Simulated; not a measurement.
**Molecular dynamics of BNH4 (part 1 of 5)**

System: BNH4.
Method: RKS PBE/def2-TZVP.

It belongs to a series of runs on one base structure; here: dynamics from the start. Figures and captions count atoms from 1; the log counts them from 0 in places.

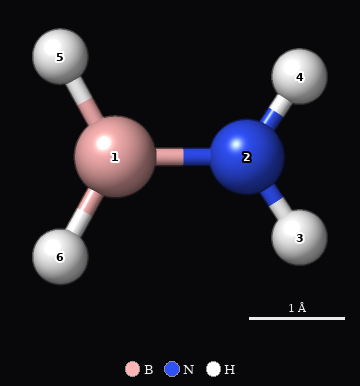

*The input geometry (ball-and-stick view, seen on its broad side; atoms are numbered from 1 in the order of the input).*

Bond lengths as drawn: B–H 1.20 Å, B–N 1.39 Å and H–N 1.01 Å.

Input
```yaml
crystal:
  periodic: [false, false, false]
  atoms:
    - { symbol: B, position_ang: [0.0, 0.0, 0.06444] }
    - { symbol: "N", position_ang: [0.0, 0.0, 1.457327] }
    - { symbol: H, position_ang: [-0.84049, -0.109336, 2.015474] }
    - { symbol: H, position_ang: [0.84049, 0.109336, 2.015474] }
    - { symbol: H, position_ang: [1.04464, 0.13578, -0.516357] }
    - { symbol: H, position_ang: [-1.04464, -0.13578, -0.516357] }
basis:
  gaussian: { orbitals: def2-TZVP }
hamiltonian:
  xc: pbe
md:
  timestep: 0.5
  n_steps: 250
  ensemble: nvt_langevin
  temperature: 200.0
  initial_velocities: maxwell_boltzmann
  seed: 955121
  friction: 0.02
```

Launch command:
```bash
dft run input.yaml --threads 2 --pin off --max-ram 3072MiB --backend cpu --events-out ev --progress --plain --runs-dir out
```

Output
```
Engine: dft, aarch64-unknown-linux-gnu
Functional definition: PBE
  parameter kappa = 0.804
  parameter beta = 0.06672455060314922
  exchange = pbe_x(kappa = kappa, mu = beta*pi^2/3)
  correlation = pbe_c(beta = beta)
500 factors; their error is unknown
mean field evaluation 1: about -2221.5799 eV, gradient 6.5e1 eV
mean field evaluation 2: about -2197.9144 eV, gradient 1.1e2 eV
mean field evaluation 4: about -2229.7699 eV, gradient 8.4e0 eV
mean field evaluation 8: about -2229.9737 eV, gradient 1.4e-2 eV
mean field evaluation 16: about -2229.9634 eV, gradient 1.2e-5 eV
mean field -2229.96341487 eV, -81.9496439730 hartree, gradient 1.2e-5 eV, S^2 0.000000; 0 other end points of the search recorded, 0 dependent functions left out
the calculation of the forces begins
reference -2229.96345077 eV, -81.9496452922 hartree; 8, 8 occupied and 78, 78 virtual orbitals, 500 factors
md step     0: t =     0.00 fs  T =   166.7 K  F+E_penalty+E_count = -2229.96341487 eV  E_kin = 0.129260 eV  (26 SCF iters)
these checks for a lower state are left out or cut short: starts, cluster_reference, orbital_swaps, neighbouring_geometries, increment
500 factors; their error is unknown
mean field -2229.95581640 eV, -81.9493647344 hartree, gradient 2.2e-5 eV, S^2 0.000000; 0 other end points of the search recorded, 0 dependent functions left out
the calculation of the forces begins
reference -2229.95585232 eV, -81.9493660543 hartree; 8, 8 occupied and 78, 78 virtual orbitals, 500 factors
md step     1: t =     0.50 fs  T =   157.2 K  F+E_penalty+E_count = -2229.95581640 eV  E_kin = 0.121912 eV  (28 SCF iters)
[... from here on the SCF iterations and repeated set-up lines of each step are left out, up to the last step ...]
md step     2: t =     1.00 fs  T =   126.1 K  F+E_penalty+E_count = -2229.93579004 eV  E_kin = 0.097792 eV  (28 SCF iters)
md step     3: t =     1.50 fs  T =    83.1 K  F+E_penalty+E_count = -2229.91051155 eV  E_kin = 0.064413 eV  (29 SCF iters)
md step     4: t =     2.00 fs  T =    60.4 K  F+E_penalty+E_count = -2229.88694227 eV  E_kin = 0.046875 eV  (29 SCF iters)
md step     5: t =     2.50 fs  T =    40.6 K  F+E_penalty+E_count = -2229.87022564 eV  E_kin = 0.031514 eV  (29 SCF iters)
md step     6: t =     3.00 fs  T =    33.8 K  F+E_penalty+E_count = -2229.86468081 eV  E_kin = 0.026176 eV  (29 SCF iters)
md step     7: t =     3.50 fs  T =    46.7 K  F+E_penalty+E_count = -2229.87182426 eV  E_kin = 0.036203 eV  (29 SCF iters)
md step     8: t =     4.00 fs  T =    77.0 K  F+E_penalty+E_count = -2229.88903899 eV  E_kin = 0.059754 eV  (28 SCF iters)
md step     9: t =     4.50 fs  T =    90.1 K  F+E_penalty+E_count = -2229.90846128 eV  E_kin = 0.069913 eV  (28 SCF iters)
md step    10: t =     5.00 fs  T =   119.7 K  F+E_penalty+E_count = -2229.92364732 eV  E_kin = 0.092861 eV  (28 SCF iters)
md step    11: t =     5.50 fs  T =   115.2 K  F+E_penalty+E_count = -2229.93146286 eV  E_kin = 0.089343 eV  (28 SCF iters)
md step    12: t =     6.00 fs  T =   122.6 K  F+E_penalty+E_count = -2229.93280167 eV  E_kin = 0.095119 eV  (28 SCF iters)
md step    13: t =     6.50 fs  T =   115.3 K  F+E_penalty+E_count = -2229.92831573 eV  E_kin = 0.089444 eV  (29 SCF iters)
md step    14: t =     7.00 fs  T =   115.6 K  F+E_penalty+E_count = -2229.92080428 eV  E_kin = 0.089624 eV  (29 SCF iters)
md step    15: t =     7.50 fs  T =   119.5 K  F+E_penalty+E_count = -2229.91397305 eV  E_kin = 0.092664 eV  (29 SCF iters)
md step    16: t =     8.00 fs  T =   127.7 K  F+E_penalty+E_count = -2229.90608345 eV  E_kin = 0.099043 eV  (29 SCF iters)
md step    17: t =     8.50 fs  T =   116.2 K  F+E_penalty+E_count = -2229.89505306 eV  E_kin = 0.090122 eV  (28 SCF iters)
md step    18: t =     9.00 fs  T =   108.5 K  F+E_penalty+E_count = -2229.87961086 eV  E_kin = 0.084113 eV  (26 SCF iters)
md step    19: t =     9.50 fs  T =    99.3 K  F+E_penalty+E_count = -2229.86143017 eV  E_kin = 0.076988 eV  (28 SCF iters)
md step    20: t =    10.00 fs  T =    90.5 K  F+E_penalty+E_count = -2229.84573864 eV  E_kin = 0.070164 eV  (28 SCF iters)
md step    21: t =    10.50 fs  T =    98.4 K  F+E_penalty+E_count = -2229.83686929 eV  E_kin = 0.076296 eV  (28 SCF iters)
md step    22: t =    11.00 fs  T =   100.4 K  F+E_penalty+E_count = -2229.83387174 eV  E_kin = 0.077849 eV  (29 SCF iters)
md step    23: t =    11.50 fs  T =   106.8 K  F+E_penalty+E_count = -2229.83330957 eV  E_kin = 0.082846 eV  (29 SCF iters)
md step    24: t =    12.00 fs  T =   118.0 K  F+E_penalty+E_count = -2229.83860014 eV  E_kin = 0.091535 eV  (29 SCF iters)
md step    25: t =    12.50 fs  T =   130.6 K  F+E_penalty+E_count = -2229.85096349 eV  E_kin = 0.101272 eV  (29 SCF iters)
md step    26: t =    13.00 fs  T =   137.9 K  F+E_penalty+E_count = -2229.86565789 eV  E_kin = 0.106935 eV  (28 SCF iters)
md step    27: t =    13.50 fs  T =   133.4 K  F+E_penalty+E_count = -2229.87915575 eV  E_kin = 0.103461 eV  (28 SCF iters)
md step    28: t =    14.00 fs  T =   146.1 K  F+E_penalty+E_count = -2229.88973555 eV  E_kin = 0.113326 eV  (28 SCF iters)
md step    29: t =    14.50 fs  T =   173.9 K  F+E_penalty+E_count = -2229.89506598 eV  E_kin = 0.134871 eV  (28 SCF iters)
md step    30: t =    15.00 fs  T =   145.2 K  F+E_penalty+E_count = -2229.89017715 eV  E_kin = 0.112633 eV  (28 SCF iters)
md step    31: t =    15.50 fs  T =   125.5 K  F+E_penalty+E_count = -2229.87547847 eV  E_kin = 0.097334 eV  (28 SCF iters)
md step    32: t =    16.00 fs  T =    93.5 K  F+E_penalty+E_count = -2229.85577323 eV  E_kin = 0.072530 eV  (28 SCF iters)
md step    33: t =    16.50 fs  T =    71.0 K  F+E_penalty+E_count = -2229.83949636 eV  E_kin = 0.055045 eV  (29 SCF iters)
md step    34: t =    17.00 fs  T =    65.7 K  F+E_penalty+E_count = -2229.83793888 eV  E_kin = 0.050991 eV  (29 SCF iters)
md step    35: t =    17.50 fs  T =    96.1 K  F+E_penalty+E_count = -2229.85660120 eV  E_kin = 0.074504 eV  (29 SCF iters)
md step    36: t =    18.00 fs  T =   135.7 K  F+E_penalty+E_count = -2229.88795159 eV  E_kin = 0.105220 eV  (29 SCF iters)
md step    37: t =    18.50 fs  T =   169.9 K  F+E_penalty+E_count = -2229.91891045 eV  E_kin = 0.131756 eV  (26 SCF iters)
md step    38: t =    19.00 fs  T =   198.7 K  F+E_penalty+E_count = -2229.93825446 eV  E_kin = 0.154126 eV  (28 SCF iters)
md step    39: t =    19.50 fs  T =   208.4 K  F+E_penalty+E_count = -2229.94039460 eV  E_kin = 0.161623 eV  (28 SCF iters)
md step    40: t =    20.00 fs  T =   198.1 K  F+E_penalty+E_count = -2229.92481702 eV  E_kin = 0.153616 eV  (28 SCF iters)
md step    41: t =    20.50 fs  T =   163.1 K  F+E_penalty+E_count = -2229.89723116 eV  E_kin = 0.126473 eV  (28 SCF iters)
md step    42: t =    21.00 fs  T =   129.3 K  F+E_penalty+E_count = -2229.86761285 eV  E_kin = 0.100254 eV  (28 SCF iters)
md step    43: t =    21.50 fs  T =   122.0 K  F+E_penalty+E_count = -2229.84354151 eV  E_kin = 0.094626 eV  (29 SCF iters)
md step    44: t =    22.00 fs  T =   121.2 K  F+E_penalty+E_count = -2229.83221235 eV  E_kin = 0.093995 eV  (29 SCF iters)
md step    45: t =    22.50 fs  T =   118.3 K  F+E_penalty+E_count = -2229.83669367 eV  E_kin = 0.091729 eV  (29 SCF iters)
md step    46: t =    23.00 fs  T =   135.4 K  F+E_penalty+E_count = -2229.85255445 eV  E_kin = 0.104991 eV  (29 SCF iters)
md step    47: t =    23.50 fs  T =   167.0 K  F+E_penalty+E_count = -2229.87511736 eV  E_kin = 0.129483 eV  (28 SCF iters)
md step    48: t =    24.00 fs  T =   195.9 K  F+E_penalty+E_count = -2229.89560778 eV  E_kin = 0.151914 eV  (28 SCF iters)
md step    49: t =    24.50 fs  T =   215.4 K  F+E_penalty+E_count = -2229.90484322 eV  E_kin = 0.167022 eV  (28 SCF iters)
md step    50: t =    25.00 fs  T =   187.8 K  F+E_penalty+E_count = -2229.90141012 eV  E_kin = 0.145616 eV  (28 SCF iters)
md step    51: t =    25.50 fs  T =   169.3 K  F+E_penalty+E_count = -2229.88969518 eV  E_kin = 0.131326 eV  (28 SCF iters)
md step    52: t =    26.00 fs  T =   144.7 K  F+E_penalty+E_count = -2229.87492325 eV  E_kin = 0.112229 eV  (28 SCF iters)
md step    53: t =    26.50 fs  T =   145.7 K  F+E_penalty+E_count = -2229.86616039 eV  E_kin = 0.113012 eV  (28 SCF iters)
md step    54: t =    27.00 fs  T =   160.9 K  F+E_penalty+E_count = -2229.86605031 eV  E_kin = 0.124763 eV  (28 SCF iters)
md step    55: t =    27.50 fs  T =   169.4 K  F+E_penalty+E_count = -2229.86976317 eV  E_kin = 0.131404 eV  (28 SCF iters)
md step    56: t =    28.00 fs  T =   192.6 K  F+E_penalty+E_count = -2229.87601463 eV  E_kin = 0.149349 eV  (25 SCF iters)
md step    57: t =    28.50 fs  T =   178.0 K  F+E_penalty+E_count = -2229.87962209 eV  E_kin = 0.138057 eV  (28 SCF iters)
md step    58: t =    29.00 fs  T =   175.5 K  F+E_penalty+E_count = -2229.87736114 eV  E_kin = 0.136077 eV  (28 SCF iters)
md step    59: t =    29.50 fs  T =   199.0 K  F+E_penalty+E_count = -2229.87085950 eV  E_kin = 0.154333 eV  (28 SCF iters)
md step    60: t =    30.00 fs  T =   194.8 K  F+E_penalty+E_count = -2229.86191484 eV  E_kin = 0.151074 eV  (28 SCF iters)
md step    61: t =    30.50 fs  T =   168.0 K  F+E_penalty+E_count = -2229.85425271 eV  E_kin = 0.130262 eV  (28 SCF iters)
md step    62: t =    31.00 fs  T =   177.8 K  F+E_penalty+E_count = -2229.85271181 eV  E_kin = 0.137907 eV  (28 SCF iters)
md step    63: t =    31.50 fs  T =   169.3 K  F+E_penalty+E_count = -2229.85908839 eV  E_kin = 0.131296 eV  (28 SCF iters)
md step    64: t =    32.00 fs  T =   186.4 K  F+E_penalty+E_count = -2229.87350785 eV  E_kin = 0.144598 eV  (28 SCF iters)
md step    65: t =    32.50 fs  T =   226.9 K  F+E_penalty+E_count = -2229.89216273 eV  E_kin = 0.175976 eV  (28 SCF iters)
md step    66: t =    33.00 fs  T =   244.3 K  F+E_penalty+E_count = -2229.90682866 eV  E_kin = 0.189439 eV  (28 SCF iters)
md step    67: t =    33.50 fs  T =   231.5 K  F+E_penalty+E_count = -2229.91169278 eV  E_kin = 0.179563 eV  (28 SCF iters)
md step    68: t =    34.00 fs  T =   187.5 K  F+E_penalty+E_count = -2229.90585514 eV  E_kin = 0.145417 eV  (28 SCF iters)
md step    69: t =    34.50 fs  T =   179.4 K  F+E_penalty+E_count = -2229.89121233 eV  E_kin = 0.139133 eV  (28 SCF iters)
md step    70: t =    35.00 fs  T =   150.8 K  F+E_penalty+E_count = -2229.86875676 eV  E_kin = 0.116929 eV  (28 SCF iters)
md step    71: t =    35.50 fs  T =   125.7 K  F+E_penalty+E_count = -2229.84580862 eV  E_kin = 0.097507 eV  (29 SCF iters)
md step    72: t =    36.00 fs  T =   114.5 K  F+E_penalty+E_count = -2229.82980637 eV  E_kin = 0.088771 eV  (29 SCF iters)
md step    73: t =    36.50 fs  T =   113.7 K  F+E_penalty+E_count = -2229.82636397 eV  E_kin = 0.088169 eV  (29 SCF iters)
md step    74: t =    37.00 fs  T =   139.3 K  F+E_penalty+E_count = -2229.83741324 eV  E_kin = 0.108032 eV  (26 SCF iters)
md step    75: t =    37.50 fs  T =   172.7 K  F+E_penalty+E_count = -2229.85668944 eV  E_kin = 0.133903 eV  (29 SCF iters)
md step    76: t =    38.00 fs  T =   201.0 K  F+E_penalty+E_count = -2229.87696387 eV  E_kin = 0.155926 eV  (28 SCF iters)
md step    77: t =    38.50 fs  T =   235.4 K  F+E_penalty+E_count = -2229.88940416 eV  E_kin = 0.182570 eV  (28 SCF iters)
md step    78: t =    39.00 fs  T =   247.4 K  F+E_penalty+E_count = -2229.88969120 eV  E_kin = 0.191881 eV  (28 SCF iters)
md step    79: t =    39.50 fs  T =   218.0 K  F+E_penalty+E_count = -2229.87919207 eV  E_kin = 0.169087 eV  (28 SCF iters)
md step    80: t =    40.00 fs  T =   222.0 K  F+E_penalty+E_count = -2229.86254971 eV  E_kin = 0.172147 eV  (29 SCF iters)
md step    81: t =    40.50 fs  T =   191.4 K  F+E_penalty+E_count = -2229.84646230 eV  E_kin = 0.148423 eV  (29 SCF iters)
md step    82: t =    41.00 fs  T =   194.8 K  F+E_penalty+E_count = -2229.83630476 eV  E_kin = 0.151042 eV  (29 SCF iters)
md step    83: t =    41.50 fs  T =   187.3 K  F+E_penalty+E_count = -2229.83267067 eV  E_kin = 0.145264 eV  (29 SCF iters)
md step    84: t =    42.00 fs  T =   191.3 K  F+E_penalty+E_count = -2229.83406910 eV  E_kin = 0.148393 eV  (29 SCF iters)
md step    85: t =    42.50 fs  T =   184.0 K  F+E_penalty+E_count = -2229.83842172 eV  E_kin = 0.142711 eV  (28 SCF iters)
md step    86: t =    43.00 fs  T =   199.0 K  F+E_penalty+E_count = -2229.84663004 eV  E_kin = 0.154350 eV  (28 SCF iters)
md step    87: t =    43.50 fs  T =   214.5 K  F+E_penalty+E_count = -2229.85669111 eV  E_kin = 0.166327 eV  (28 SCF iters)
md step    88: t =    44.00 fs  T =   234.3 K  F+E_penalty+E_count = -2229.86308242 eV  E_kin = 0.181689 eV  (28 SCF iters)
md step    89: t =    44.50 fs  T =   237.6 K  F+E_penalty+E_count = -2229.86395161 eV  E_kin = 0.184311 eV  (28 SCF iters)
md step    90: t =    45.00 fs  T =   216.3 K  F+E_penalty+E_count = -2229.86164112 eV  E_kin = 0.167763 eV  (28 SCF iters)
md step    91: t =    45.50 fs  T =   201.3 K  F+E_penalty+E_count = -2229.85852609 eV  E_kin = 0.156135 eV  (28 SCF iters)
md step    92: t =    46.00 fs  T =   210.7 K  F+E_penalty+E_count = -2229.85522060 eV  E_kin = 0.163391 eV  (29 SCF iters)
md step    93: t =    46.50 fs  T =   223.8 K  F+E_penalty+E_count = -2229.85416167 eV  E_kin = 0.173602 eV  (25 SCF iters)
md step    94: t =    47.00 fs  T =   203.5 K  F+E_penalty+E_count = -2229.85761811 eV  E_kin = 0.157824 eV  (28 SCF iters)
md step    95: t =    47.50 fs  T =   217.8 K  F+E_penalty+E_count = -2229.86397403 eV  E_kin = 0.168921 eV  (28 SCF iters)
md step    96: t =    48.00 fs  T =   230.5 K  F+E_penalty+E_count = -2229.87109580 eV  E_kin = 0.178795 eV  (28 SCF iters)
md step    97: t =    48.50 fs  T =   246.0 K  F+E_penalty+E_count = -2229.87669577 eV  E_kin = 0.190776 eV  (28 SCF iters)
md step    98: t =    49.00 fs  T =   255.4 K  F+E_penalty+E_count = -2229.87840065 eV  E_kin = 0.198099 eV  (28 SCF iters)
md step    99: t =    49.50 fs  T =   250.8 K  F+E_penalty+E_count = -2229.87644055 eV  E_kin = 0.194542 eV  (28 SCF iters)
md step   100: t =    50.00 fs  T =   266.9 K  F+E_penalty+E_count = -2229.87325594 eV  E_kin = 0.206981 eV  (28 SCF iters)
md step   101: t =    50.50 fs  T =   267.3 K  F+E_penalty+E_count = -2229.87093038 eV  E_kin = 0.207313 eV  (28 SCF iters)
md step   102: t =    51.00 fs  T =   288.5 K  F+E_penalty+E_count = -2229.87133108 eV  E_kin = 0.223718 eV  (28 SCF iters)
md step   103: t =    51.50 fs  T =   265.9 K  F+E_penalty+E_count = -2229.87444137 eV  E_kin = 0.206207 eV  (28 SCF iters)
md step   104: t =    52.00 fs  T =   296.1 K  F+E_penalty+E_count = -2229.88169218 eV  E_kin = 0.229630 eV  (28 SCF iters)
md step   105: t =    52.50 fs  T =   299.8 K  F+E_penalty+E_count = -2229.88923771 eV  E_kin = 0.232480 eV  (28 SCF iters)
md step   106: t =    53.00 fs  T =   289.3 K  F+E_penalty+E_count = -2229.89322042 eV  E_kin = 0.224405 eV  (28 SCF iters)
md step   107: t =    53.50 fs  T =   273.1 K  F+E_penalty+E_count = -2229.89198227 eV  E_kin = 0.211777 eV  (28 SCF iters)
md step   108: t =    54.00 fs  T =   254.6 K  F+E_penalty+E_count = -2229.88582104 eV  E_kin = 0.197473 eV  (28 SCF iters)
md step   109: t =    54.50 fs  T =   231.2 K  F+E_penalty+E_count = -2229.87130212 eV  E_kin = 0.179271 eV  (28 SCF iters)
md step   110: t =    55.00 fs  T =   182.2 K  F+E_penalty+E_count = -2229.85056378 eV  E_kin = 0.141285 eV  (28 SCF iters)
md step   111: t =    55.50 fs  T =   154.3 K  F+E_penalty+E_count = -2229.83271968 eV  E_kin = 0.119662 eV  (25 SCF iters)
md step   112: t =    56.00 fs  T =   133.2 K  F+E_penalty+E_count = -2229.82625070 eV  E_kin = 0.103294 eV  (28 SCF iters)
md step   113: t =    56.50 fs  T =   145.5 K  F+E_penalty+E_count = -2229.83571644 eV  E_kin = 0.112858 eV  (29 SCF iters)
md step   114: t =    57.00 fs  T =   168.8 K  F+E_penalty+E_count = -2229.85686182 eV  E_kin = 0.130879 eV  (28 SCF iters)
md step   115: t =    57.50 fs  T =   188.3 K  F+E_penalty+E_count = -2229.88245992 eV  E_kin = 0.146008 eV  (28 SCF iters)
md step   116: t =    58.00 fs  T =   249.9 K  F+E_penalty+E_count = -2229.90423551 eV  E_kin = 0.193784 eV  (28 SCF iters)
md step   117: t =    58.50 fs  T =   255.3 K  F+E_penalty+E_count = -2229.91488836 eV  E_kin = 0.197969 eV  (28 SCF iters)
md step   118: t =    59.00 fs  T =   230.1 K  F+E_penalty+E_count = -2229.91236480 eV  E_kin = 0.178419 eV  (28 SCF iters)
md step   119: t =    59.50 fs  T =   215.8 K  F+E_penalty+E_count = -2229.90251840 eV  E_kin = 0.167344 eV  (28 SCF iters)
md step   120: t =    60.00 fs  T =   223.4 K  F+E_penalty+E_count = -2229.89181839 eV  E_kin = 0.173275 eV  (29 SCF iters)
md step   121: t =    60.50 fs  T =   205.2 K  F+E_penalty+E_count = -2229.88542934 eV  E_kin = 0.159121 eV  (28 SCF iters)
md step   122: t =    61.00 fs  T =   199.3 K  F+E_penalty+E_count = -2229.88513623 eV  E_kin = 0.154573 eV  (28 SCF iters)
md step   123: t =    61.50 fs  T =   210.2 K  F+E_penalty+E_count = -2229.88880039 eV  E_kin = 0.163009 eV  (28 SCF iters)
md step   124: t =    62.00 fs  T =   215.8 K  F+E_penalty+E_count = -2229.89526229 eV  E_kin = 0.167385 eV  (28 SCF iters)
md step   125: t =    62.50 fs  T =   214.9 K  F+E_penalty+E_count = -2229.90381265 eV  E_kin = 0.166704 eV  (29 SCF iters)
md step   126: t =    63.00 fs  T =   225.1 K  F+E_penalty+E_count = -2229.91272632 eV  E_kin = 0.174609 eV  (28 SCF iters)
md step   127: t =    63.50 fs  T =   231.1 K  F+E_penalty+E_count = -2229.91700512 eV  E_kin = 0.179220 eV  (28 SCF iters)
md step   128: t =    64.00 fs  T =   222.0 K  F+E_penalty+E_count = -2229.91355801 eV  E_kin = 0.172138 eV  (28 SCF iters)
md step   129: t =    64.50 fs  T =   214.9 K  F+E_penalty+E_count = -2229.90120264 eV  E_kin = 0.166664 eV  (26 SCF iters)
md step   130: t =    65.00 fs  T =   199.0 K  F+E_penalty+E_count = -2229.88140889 eV  E_kin = 0.154367 eV  (28 SCF iters)
md step   131: t =    65.50 fs  T =   178.1 K  F+E_penalty+E_count = -2229.86156159 eV  E_kin = 0.138110 eV  (29 SCF iters)
md step   132: t =    66.00 fs  T =   159.1 K  F+E_penalty+E_count = -2229.84865416 eV  E_kin = 0.123392 eV  (29 SCF iters)
md step   133: t =    66.50 fs  T =   134.1 K  F+E_penalty+E_count = -2229.84502524 eV  E_kin = 0.103987 eV  (29 SCF iters)
md step   134: t =    67.00 fs  T =   142.0 K  F+E_penalty+E_count = -2229.84846093 eV  E_kin = 0.110161 eV  (29 SCF iters)
md step   135: t =    67.50 fs  T =   144.3 K  F+E_penalty+E_count = -2229.85476837 eV  E_kin = 0.111946 eV  (29 SCF iters)
md step   136: t =    68.00 fs  T =   146.7 K  F+E_penalty+E_count = -2229.85881286 eV  E_kin = 0.113785 eV  (28 SCF iters)
md step   137: t =    68.50 fs  T =   132.9 K  F+E_penalty+E_count = -2229.85792561 eV  E_kin = 0.103066 eV  (28 SCF iters)
md step   138: t =    69.00 fs  T =   120.1 K  F+E_penalty+E_count = -2229.85489351 eV  E_kin = 0.093164 eV  (29 SCF iters)
md step   139: t =    69.50 fs  T =   130.6 K  F+E_penalty+E_count = -2229.85213996 eV  E_kin = 0.101305 eV  (29 SCF iters)
md step   140: t =    70.00 fs  T =   119.8 K  F+E_penalty+E_count = -2229.85152871 eV  E_kin = 0.092883 eV  (29 SCF iters)
md step   141: t =    70.50 fs  T =   138.7 K  F+E_penalty+E_count = -2229.85348032 eV  E_kin = 0.107589 eV  (29 SCF iters)
md step   142: t =    71.00 fs  T =   131.8 K  F+E_penalty+E_count = -2229.85801200 eV  E_kin = 0.102193 eV  (29 SCF iters)
md step   143: t =    71.50 fs  T =   153.1 K  F+E_penalty+E_count = -2229.86476302 eV  E_kin = 0.118708 eV  (29 SCF iters)
md step   144: t =    72.00 fs  T =   175.9 K  F+E_penalty+E_count = -2229.87126832 eV  E_kin = 0.136444 eV  (29 SCF iters)
md step   145: t =    72.50 fs  T =   171.4 K  F+E_penalty+E_count = -2229.87639262 eV  E_kin = 0.132958 eV  (29 SCF iters)
md step   146: t =    73.00 fs  T =   181.7 K  F+E_penalty+E_count = -2229.87890329 eV  E_kin = 0.140936 eV  (29 SCF iters)
```

Run time: the PBE/def2-TZVP dynamics run behind this (6 atoms in its input) took 2.8 min (wall time) on 2 threads of Arm Neoverse V1, with a peak memory of 0.11 GiB. The host was shared with other jobs. The program was a development build.
